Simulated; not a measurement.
# Geometry relaxation, with input and output: WH5ClF

System: WH5ClF, multiplicity 2.
Method: UKS B3LYP/def2-mTZVP.

The input holds or restrains some coordinates. It belongs to a series of runs on one base structure; here: pulled along the bonds that form and break, towards end A. Figures and captions count atoms from 1; the log counts them from 0 in places.

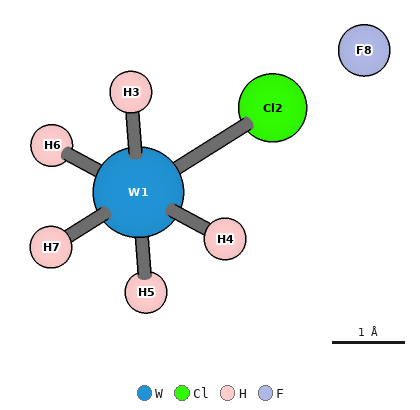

**Figure 1.** The input geometry (ball-and-stick view, seen at a tilt; atoms are numbered from 1 in the order of the input). Sticks mark near contacts.

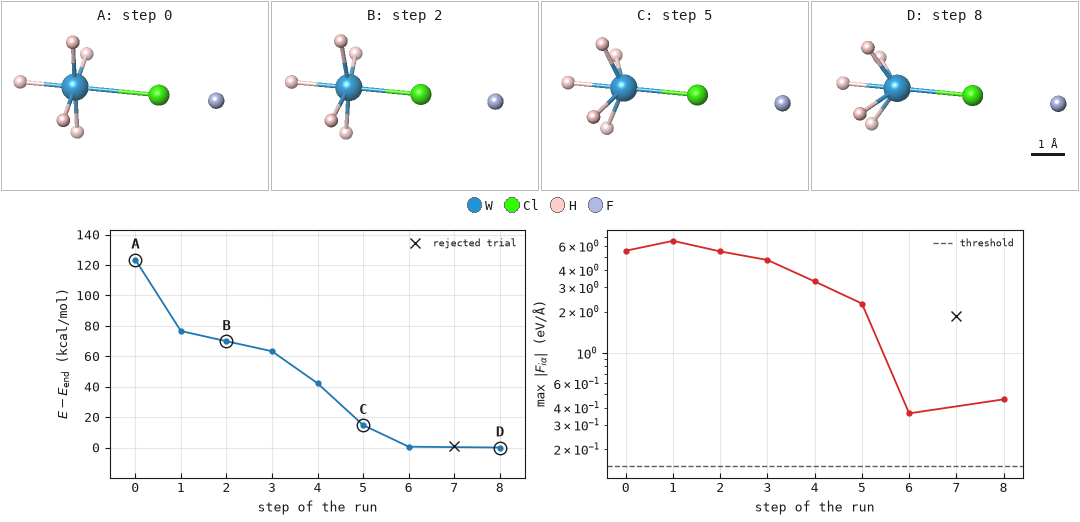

**Figure 2.** Frames of the restrained relaxation (ball-and-stick view, seen at a tilt) above the curves, on which the letters mark them (the first geometry is step 0 here and step 1 in the log).

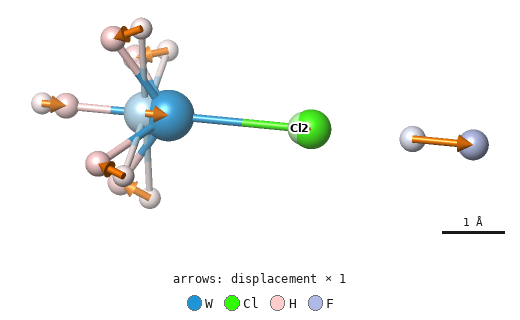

**Figure 3.** Start (faint) and end (solid) with the displacements as orange arrows, at true length (ball-and-stick view, seen at a tilt). The two geometries are laid on each other by the best rigid fit. After 8 geometry steps the energy has fallen by 123.5 kcal/mol. Largest force component: 5.5 eV/Å at the start, 0.46 eV/Å at the end. The line search rejected the trial step at point 7 (counted from 0) and went back. The atom that moves furthest after the best rigid fit is F8 (1.01 Å). Largest moves by element: F 1.01 Å, H 0.54 Å, W 0.38 Å, Cl 0.12 Å. Among the contacts that change: W1–Cl2 2.640 → 2.374 Å, W1–H3 1.720 → 1.694 Å, W1–H7 1.720 → 1.700 Å. Among the angles that change: H3–W1–H5 180.0° → 119.0°, Cl2–W1–H3 90.0° → 120.5°, H3–W1–H7 90.0° → 59.5°. (Atoms are counted from 1 in the order of the input.)

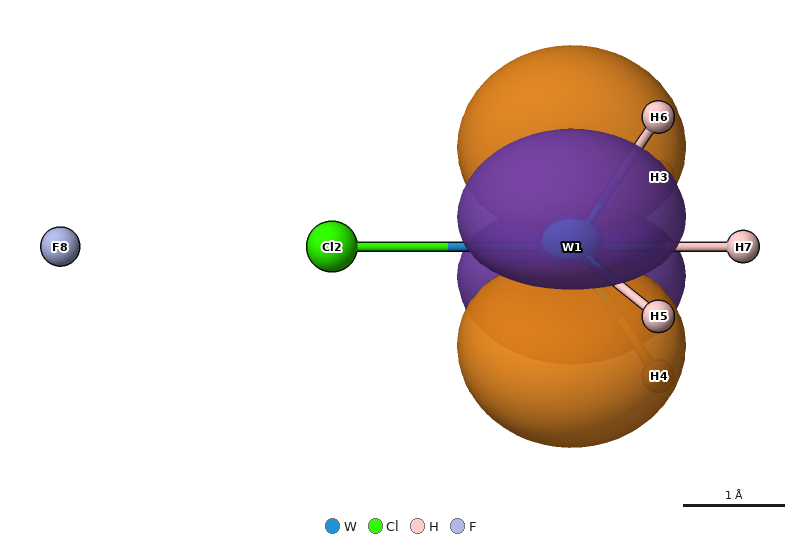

**Figure 4.** One frontier orbital at ±0.1 Å⁻³ᐟ² (orange and purple are the two phases), seen from the side. The LUMO (α), at −5.12 eV. Its weight (Hirshfeld) is mainly on W1 (85 %).

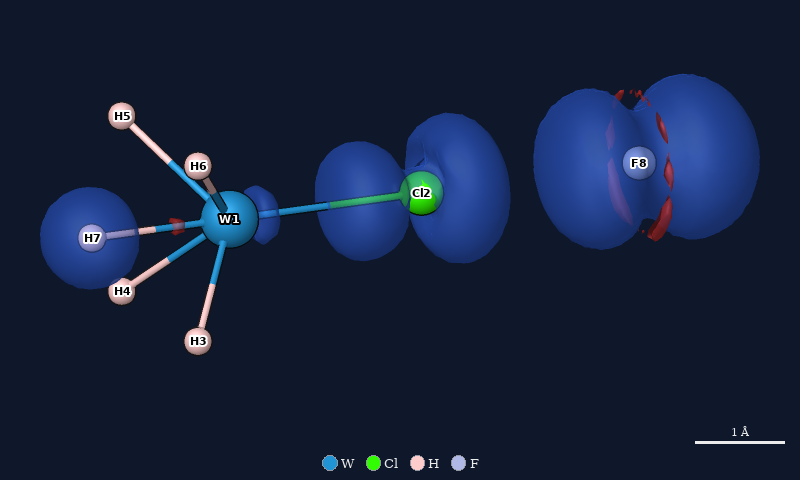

**Figure 5.** Isosurfaces of the spin density at +0.01 (blue) and −0.01 e/Å³ (red), seen at an oblique angle. The unpaired spin (1 electron) lies mostly on F8 (about 0.9) and Cl2 (about 0.1), in electrons by Hirshfeld's partition.

The input and output of the run follow.

**Input file**
```yaml
crystal:
  periodic: [false, false, false]
  atoms:
    - { symbol: W, position_ang: [0.0, 0.0, 0.0] }
    - { symbol: Cl, position_ang: [0.0, 0.0, 2.64] }
    - { symbol: H, position_ang: [1.72, 0.0, 0.0] }
    - { symbol: H, position_ang: [0.0, 1.72, 0.0] }
    - { symbol: H, position_ang: [-1.72, 0.0, 0.0] }
    - { symbol: H, position_ang: [0.0, -1.72, 0.0] }
    - { symbol: H, position_ang: [0.0, 0.0, -1.72] }
    - { symbol: F, position_ang: [0.0, 0.0, 4.44] }
magnetization:
  spin_polarized: true
  initial_magnetization: 1
basis:
  gaussian: { orbitals: def2-mTZVP }
hamiltonian:
  xc: b3lyp
relax:
  f_tol: 0.15
  max_steps: 25
  restrain:
    - { distance: [1, 7], at: 2.7, k: 30.0 }
    - { distance: [0, 1], at: 2.39, k: 30.0 }
output:
  orbitals: {}
```

Launch command:
```bash
dft run input.yaml --threads 4 --pin off --max-ram 5120MiB --backend cpu --events-out ev --progress --plain --runs-dir out
```

**The program's output**
```
The last accepted step is kept in [file] (removed where the run ends without a failure and the disk answers)
Engine: dft, x86_64-unknown-linux-gnu
Functional definition: B3LYP
  parameter a0 = 0.2
  parameter ax = 0.72
  parameter ac = 0.81
  exchange = (1 - a0 - ax)*slater_x + ax*b88_x + a0*exact_x
  correlation = (1 - ac)*vwn_rpa_c + ac*lyp_c
1010 factors; integrals over basis functions are off by at most 4.5e-4 eV
mean field evaluation 1: about -17132.9355 eV, gradient 3.5e1 eV
mean field evaluation 2: about -16739.8751 eV, gradient 2.2e2 eV
mean field evaluation 4: about -17073.5531 eV, gradient 1.1e2 eV
mean field evaluation 8: about -17135.4162 eV, gradient 2.0e1 eV
mean field evaluation 16: about -17138.8388 eV, gradient 8.7e-4 eV
mean field evaluation 32: about -17138.8393 eV, gradient 5.4e-3 eV
mean field evaluation 64: about -17138.8530 eV, gradient 1.9e-5 eV
mean field evaluation 96: about -17085.4764 eV, gradient 1.4e2 eV
mean field evaluation 128: about -17138.4490 eV, gradient 4.1e0 eV
mean field evaluation 160: about -17138.8437 eV, gradient 2.1e-4 eV
mean field evaluation 192: about -17138.8147 eV, gradient 1.3e-3 eV
mean field evaluation 224: about -17138.7794 eV, gradient 2.0e0 eV
mean field evaluation 256: about -17138.8218 eV, gradient 6.4e-1 eV
mean field evaluation 288: about -17138.8437 eV, gradient 6.9e-3 eV
mean field evaluation 320: about -17131.4520 eV, gradient 2.6e1 eV
mean field evaluation 352: about -17138.7547 eV, gradient 1.5e0 eV
mean field evaluation 384: about -17138.8148 eV, gradient 7.6e-4 eV
mean field evaluation 416: about -17138.5455 eV, gradient 4.3e-1 eV
mean field evaluation 448: about -17138.6948 eV, gradient 5.6e-1 eV
mean field evaluation 480: about -17138.8333 eV, gradient 1.8e-1 eV
mean field evaluation 512: about -17138.7657 eV, gradient 9.3e-1 eV
mean field -17138.85300893 eV, -629.8412309463 hartree, gradient 2.1e-9 eV, S^2 1.933727; 27 other end points of the search recorded, 0 dependent functions left out
the calculation of the forces begins
reference -17138.85327931 eV, -629.8412408826 hartree; 23, 22 occupied and 69, 70 virtual orbitals, 1010 factors
WARN: the results are in doubt because the forces break the atoms' symmetry
relax step   1: F+E_penalty+E_count = -17138.85300893 eV  Δ(F+E_penalty+E_count) = +0.000e0 eV  max|allowed force component| = 5.534e0 eV/Å  E_restraint = 13.08750000 eV  max|allowed force component, restraints' pulls added| = 4.003e1 eV/Å  Δτ_max = 0.0000 Å  (2789 SCF iters, accepted)
  distance Cl 1 - F 7 = 1.8000 Å
  distance W 0 - Cl 1 = 2.6400 Å
these checks for a lower state are left out or cut short: starts, cluster_reference, orbital_swaps, neighbouring_geometries, increment
1010 factors; integrals over basis functions are off by at most 5.3e-4 eV
mean field evaluation 544: about -17140.6368 eV, gradient 7.8e-1 eV
mean field evaluation 576: about -17140.4661 eV, gradient 1.2e-3 eV
mean field -17140.88885120 eV, -629.9160467699 hartree, gradient 7.5e-8 eV, S^2 0.811435; 2 other end points of the search recorded, 0 dependent functions left out
[... from here on the field's lines of each further geometry are left out, up to the last ...]
relax step   2: F+E_penalty+E_count = -17140.88885120 eV  Δ(F+E_penalty+E_count) = -2.036e0 eV  max|allowed force component| = 6.532e0 eV/Å  E_restraint = 4.04492400 eV  max|allowed force component, restraints' pulls added| = 1.587e1 eV/Å  Δτ_max = 0.1915 Å  (326 SCF iters, accepted)
relax step   3: F+E_penalty+E_count = -17141.17935557 eV  Δ(F+E_penalty+E_count) = -2.905e-1 eV  max|allowed force component| = 5.471e0 eV/Å  E_restraint = 2.14364969 eV  max|allowed force component, restraints' pulls added| = 1.068e1 eV/Å  Δτ_max = 0.0974 Å  (156 SCF iters, accepted)
relax step   4: F+E_penalty+E_count = -17141.46550399 eV  Δ(F+E_penalty+E_count) = -2.861e-1 eV  max|allowed force component| = 4.741e0 eV/Å  E_restraint = 0.90533463 eV  max|allowed force component, restraints' pulls added| = 5.498e0 eV/Å  Δτ_max = 0.1459 Å  (158 SCF iters, accepted)
relax step   5: F+E_penalty+E_count = -17142.37980640 eV  Δ(F+E_penalty+E_count) = -9.143e-1 eV  max|allowed force component| = 3.309e0 eV/Å  E_restraint = 0.36124410 eV  max|allowed force component, restraints' pulls added| = 2.467e0 eV/Å  Δτ_max = 0.1943 Å  (141 SCF iters, accepted)
relax step   6: F+E_penalty+E_count = -17143.57078546 eV  Δ(F+E_penalty+E_count) = -1.191e0 eV  max|allowed force component| = 2.285e0 eV/Å  E_restraint = 0.09425507 eV  max|allowed force component, restraints' pulls added| = 1.651e0 eV/Å  Δτ_max = 0.1984 Å  (196 SCF iters, accepted)
relax step   7: F+E_penalty+E_count = -17144.18765300 eV  Δ(F+E_penalty+E_count) = -6.169e-1 eV  max|allowed force component| = 3.639e-1 eV/Å  E_restraint = 0.01589626 eV  max|allowed force component, restraints' pulls added| = 1.036e0 eV/Å  Δτ_max = 0.1946 Å  (141 SCF iters, accepted)
relax step   8: F+E_penalty+E_count = -17144.15958116 eV  Δ(F+E_penalty+E_count) = +2.807e-2 eV  max|allowed force component| = 1.864e0 eV/Å  E_restraint = 0.00493059 eV  max|allowed force component, restraints' pulls added| = 1.401e0 eV/Å  Δτ_max = 0.0802 Å  (127 SCF iters, rejected (line search))
the calculation of the forces begins
reference -17144.21045324 eV, -630.0381133932 hartree; 23, 22 occupied and 69, 70 virtual orbitals, 1010 factors
relax step   9: F+E_penalty+E_count = -17144.21018799 eV  Δ(F+E_penalty+E_count) = -2.253e-2 eV  max|allowed force component| = 4.600e-1 eV/Å  E_restraint = 0.00492569 eV  max|allowed force component, restraints' pulls added| = 3.632e-2 eV/Å  Δτ_max = 0.0401 Å  (121 SCF iters, accepted)
  distance Cl 1 - F 7 = 2.6918 Å
  distance W 0 - Cl 1 = 2.3738 Å
1010 factors; integrals over basis functions are off by at most 2.8e-4 eV
mean field evaluation 736: about -17142.7954 eV, gradient 3.8e-4 eV
mean field evaluation 768: about -17144.1985 eV, gradient 1.5e0 eV
mean field -17144.21018799 eV, -630.0381036456 hartree, gradient 1.4e-5 eV, S^2 0.752508; 6 other end points of the search recorded, 0 dependent functions left out
the calculation of the forces begins
reference -17144.21045324 eV, -630.0381133932 hartree; 23, 22 occupied and 69, 70 virtual orbitals, 1010 factors
Total energy: -17144.21045324 eV, -630.0381133932 hartree
Atom 0 at     0.000000     0.000000     0.382455 Å, force    -0.000000    -0.000000     0.459993 eV/Å
Atom 1 at     0.000000    -0.000000     2.756280 Å, force     0.000000    -0.000000    -0.261541 eV/Å
Atom 2 at     1.459702     0.001402    -0.477405 Å, force    -0.036320    -0.003836     0.001343 eV/Å
Atom 3 at     0.001402     1.459702    -0.477405 Å, force    -0.003836    -0.036320     0.001343 eV/Å
Atom 4 at    -1.459702    -0.001402    -0.477405 Å, force     0.036320     0.003836     0.001343 eV/Å
Atom 5 at    -0.001402    -1.459702    -0.477405 Å, force     0.003836     0.036320     0.001343 eV/Å
Atom 6 at    -0.000000    -0.000000    -1.317224 Å, force    -0.000000     0.000000     0.034353 eV/Å
Atom 7 at    -0.000000     0.000000     5.448110 Å, force    -0.000000    -0.000000    -0.238176 eV/Å
Dipole moment:    -0.000000     0.000000    -0.503460 e Å
```

**Trajectory as extended XYZ (Å, eV, eV/Å), 9 frames, from step=1 to step=9**
```
8
Properties=species:S:1:pos:R:3:forces:R:3 step=1 energy=-17138.85301
W     0.0000    0.0000    0.0000    0.0000   0.0000   4.4358
Cl    0.0000    0.0000    2.6400    0.0000   0.0000  -5.5342
H     1.7200    0.0000    0.0000    1.4366   0.4730  -0.4951
H     0.0000    1.7200    0.0000    0.4730   1.4366  -0.4951
H    -1.7200    0.0000    0.0000   -1.4366  -0.4730  -0.4951
H     0.0000   -1.7200    0.0000   -0.4730  -1.4366  -0.4951
H     0.0000    0.0000   -1.7200    0.0000   0.0000  -0.2689
F     0.0000    0.0000    4.4400    0.0000   0.0000   3.3476
8
Properties=species:S:1:pos:R:3:forces:R:3 step=2 energy=-17140.88885
W     0.0000    0.0000    0.1027    0.0000   0.0000   6.5324
Cl    0.0000    0.0000    2.4489    0.0000   0.0000  -1.6567
H     1.7922    0.0383   -0.0333   -0.1165  -0.0319  -1.5337
H     0.0383    1.7922   -0.0333   -0.0319  -0.1165  -1.5337
H    -1.7922   -0.0383   -0.0333    0.1165   0.0319  -1.5337
H    -0.0383   -1.7922   -0.0333    0.0319   0.1165  -1.5337
H     0.0000    0.0000   -1.6900    0.0000   0.0000   0.9285
F     0.0000    0.0000    4.6315    0.0000   0.0000   0.3306
8
Properties=species:S:1:pos:R:3:forces:R:3 step=3 energy=-17141.17936
W     0.0000    0.0000    0.1206    0.0000   0.0000   5.4706
Cl    0.0000    0.0000    2.3857    0.0000   0.0000  -0.3018
H     1.7910    0.0380   -0.0488   -0.2435  -0.0429  -1.5068
H     0.0380    1.7910   -0.0488   -0.0429  -0.2435  -1.5068
H    -1.7910   -0.0380   -0.0488    0.2435   0.0429  -1.5068
H    -0.0380   -1.7910   -0.0488    0.0429   0.2435  -1.5068
H     0.0000    0.0000   -1.6800    0.0000   0.0000   0.8839
F     0.0000    0.0000    4.7288    0.0000   0.0000  -0.0254
8
Properties=species:S:1:pos:R:3:forces:R:3 step=4 energy=-17141.46550
W     0.0000    0.0000    0.1306    0.0000   0.0000   4.7406
Cl    0.0000    0.0000    2.3643    0.0000   0.0000   0.5115
H     1.7822    0.0366   -0.0872   -0.3440  -0.0470  -1.4509
H     0.0366    1.7822   -0.0872   -0.0470  -0.3440  -1.4509
H    -1.7822   -0.0366   -0.0872    0.3440   0.0470  -1.4509
H    -0.0366   -1.7822   -0.0872    0.0470   0.3440  -1.4509
H     0.0000    0.0000   -1.6606    0.0000   0.0000   0.7390
F     0.0000    0.0000    4.8748    0.0000   0.0000  -0.1877
8
Properties=species:S:1:pos:R:3:forces:R:3 step=5 energy=-17142.37981
W     0.0000    0.0000    0.1955    0.0000   0.0000   3.3094
Cl    0.0000    0.0000    2.4589    0.0000   0.0000   0.3699
H     1.7544    0.0331   -0.1898   -0.8229  -0.0576  -1.1004
H     0.0331    1.7544   -0.1898   -0.0576  -0.8229  -1.1004
H    -1.7544   -0.0331   -0.1898    0.8229   0.0576  -1.1004
H    -0.0331   -1.7544   -0.1898    0.0576   0.8229  -1.1004
H     0.0000    0.0000   -1.6041    0.0000   0.0000   0.9508
F     0.0000    0.0000    5.0691    0.0000   0.0000  -0.2286
8
Properties=species:S:1:pos:R:3:forces:R:3 step=6 energy=-17143.57078
W     0.0000    0.0000    0.2778    0.0000   0.0000   2.2853
Cl    0.0000    0.0000    2.5927    0.0000   0.0000   0.1501
H     1.6339    0.0246   -0.3262   -0.6473  -0.0511  -0.7000
H     0.0246    1.6339   -0.3262   -0.0511  -0.6473  -0.7000
H    -1.6339   -0.0246   -0.3262    0.6473   0.0511  -0.7000
H    -0.0246   -1.6339   -0.3262    0.0511   0.6473  -0.7000
H     0.0000    0.0000   -1.4731    0.0000   0.0000   0.6030
F     0.0000    0.0000    5.2675    0.0000   0.0000  -0.2384
8
Properties=species:S:1:pos:R:3:forces:R:3 step=7 energy=-17144.18765
W     0.0000    0.0000    0.3796    0.0000   0.0000  -0.1228
Cl    0.0000    0.0000    2.7391    0.0000   0.0000  -0.1529
H     1.4957    0.0107   -0.4625   -0.3639  -0.0292   0.0656
H     0.0107    1.4957   -0.4625   -0.0292  -0.3639   0.0656
H    -1.4957   -0.0107   -0.4625    0.3639   0.0292   0.0656
H    -0.0107   -1.4957   -0.4625    0.0292   0.3639   0.0656
H     0.0000    0.0000   -1.3363    0.0000   0.0000   0.2483
F     0.0000    0.0000    5.4276    0.0000   0.0000  -0.2350
8
Properties=species:S:1:pos:R:3:forces:R:3 step=8 energy=-17144.15958 accepted=F
W     0.0000    0.0000    0.3750    0.0000   0.0000   1.8636
Cl    0.0000    0.0000    2.7495    0.0000   0.0000  -0.1818
H     1.4183   -0.0008   -0.4800    0.5413   0.0021  -0.2862
H    -0.0008    1.4183   -0.4800    0.0021   0.5413  -0.2862
H    -1.4183    0.0008   -0.4800   -0.5413  -0.0021  -0.2862
H     0.0008   -1.4183   -0.4800   -0.0021  -0.5413  -0.2862
H     0.0000    0.0000   -1.3035    0.0000   0.0000  -0.2941
F     0.0000    0.0000    5.4591    0.0000   0.0000  -0.2430
8
Properties=species:S:1:pos:R:3:forces:R:3 step=9 energy=-17144.21019
W     0.0000    0.0000    0.3825    0.0000   0.0000   0.4600
Cl    0.0000    0.0000    2.7563    0.0000   0.0000  -0.2615
H     1.4597    0.0014   -0.4774   -0.0363  -0.0038   0.0013
H     0.0014    1.4597   -0.4774   -0.0038  -0.0363   0.0013
H    -1.4597   -0.0014   -0.4774    0.0363   0.0038   0.0013
H    -0.0014   -1.4597   -0.4774    0.0038   0.0363   0.0013
H     0.0000    0.0000   -1.3172    0.0000   0.0000   0.0344
F     0.0000    0.0000    5.4481    0.0000   0.0000  -0.2382
```

**Key numbers**

| quantity | value |
| --- | --- |
| outcome | converged under the restraints of the input |
| total energy | −17144.2105 eV |
| mean-field energy | −17144.2105 eV |
| ⟨S²⟩ | 0.753 |
| largest force (length of the vector) at the end, held atoms and coordinates included | 0.460 eV/Å |
| hardware | 4 threads of Intel Xeon @ 2.60GHz (Ice Lake), 24 GiB of memory available, shared host |
| wall time | 1.9 min (CPU time 6.8 min) |
| peak memory | 0.38 GiB |
